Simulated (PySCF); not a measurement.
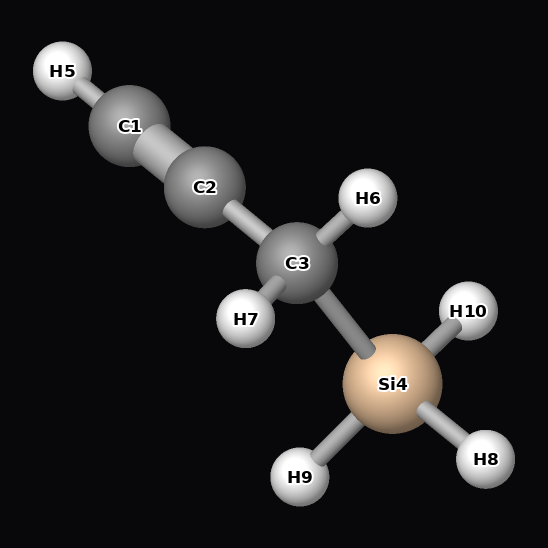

The thickness of each stick grows with its Mayer bond order. Computed geometry: PBE0-D3(BJ)/def2-SVP optimisation. No frequency run is at hand to confirm it as a minimum. Computed with PBE0/def2-TZVP (PySCF 2.14.0).

**Which bond has the highest Mayer bond order?**

C1–C2, 2.78, at a length of 1.212 Å.

List the Mayer bond orders of C1–C2, C1–H5, C2–C3, C3–Si4, C3–H6, Si4–H8, Si4–H9 (one bond of each equivalent set).

```json
{"bond": "C1–C2", "Mayer order": "2.78", "length (Å)": "1.212"}
{"bond": "C1–H5", "Mayer order": "0.99", "length (Å)": "1.074"}
{"bond": "C2–C3", "Mayer order": "1.07", "length (Å)": "1.450"}
{"bond": "C3–Si4", "Mayer order": "0.99", "length (Å)": "1.902"}
{"bond": "C3–H6", "Mayer order": "0.94", "length (Å)": "1.104"}
{"bond": "Si4–H8", "Mayer order": "0.95", "length (Å)": "1.495"}
{"bond": "Si4–H9", "Mayer order": "0.96", "length (Å)": "1.492"}
```

Time and hardware: the PBE0/def2-TZVP NMR shielding run behind this (10 atoms in its input) took 11 s of wall time on one thread of Arm Neoverse V2, with a peak memory of 0.78 GiB. The host was shared, so the time is rough.
